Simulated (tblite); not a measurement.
```xyz
22
charge 1, multiplicity 1
C     1.0923   -1.9466   -0.8479
P     0.7771   -0.1613   -0.8549
P     2.5521    0.8823   -0.1973
C    -0.6719    0.2984    0.2151
C    -0.3599   -0.1479    1.6399
C    -1.9215   -0.3871   -0.3301
C    -0.7996    1.8193    0.1368
H     1.8399   -2.1874   -1.6050
H     0.1775   -2.4967   -1.0664
H     1.4737   -2.2423    0.1306
H     0.3746    0.1196   -2.1542
H     2.2634    2.0025   -0.9836
H     3.3246    0.2813   -1.1994
H    -1.1439    0.1981    2.3096
H    -0.3136   -1.2326    1.7168
H     0.5847    0.2740    1.9866
H    -2.0999   -0.1191   -1.3708
H    -1.8514   -1.4701   -0.2516
H    -2.7875   -0.0724    0.2481
H     0.0792    2.3088    0.5592
H    -1.6655    2.1450    0.7091
H    -0.9350    2.1536   -0.8921
```

Work out the structure from the coordinates.

It has 22 atoms: 5 carbon, 15 hydrogen and 2 phosphorus (C5H15P2(+)). SMILES: `C[P@H+](P)C(C)(C)C`. It has no ring. This geometry has C1 symmetry. Coordination: 5 C tetrahedral; 1 P tetrahedral; 1 P trigonal pyramidal.

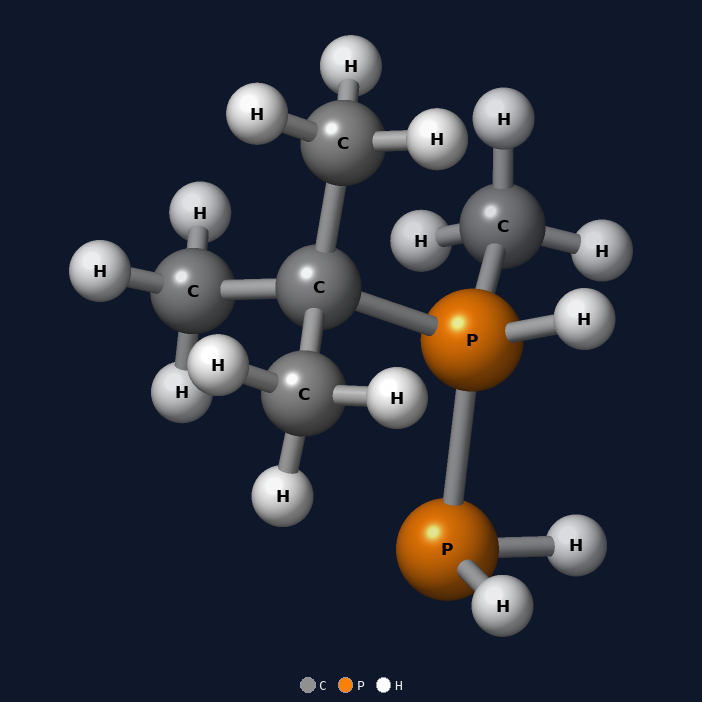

(Drawn from a calculation with tblite.)

The GFN2-xTB harmonic vibrations run behind this (22 atoms in its input) needed 1.5 s on one thread of Arm Neoverse N1, with a peak memory of 0.18 GiB. The host was shared with other jobs.
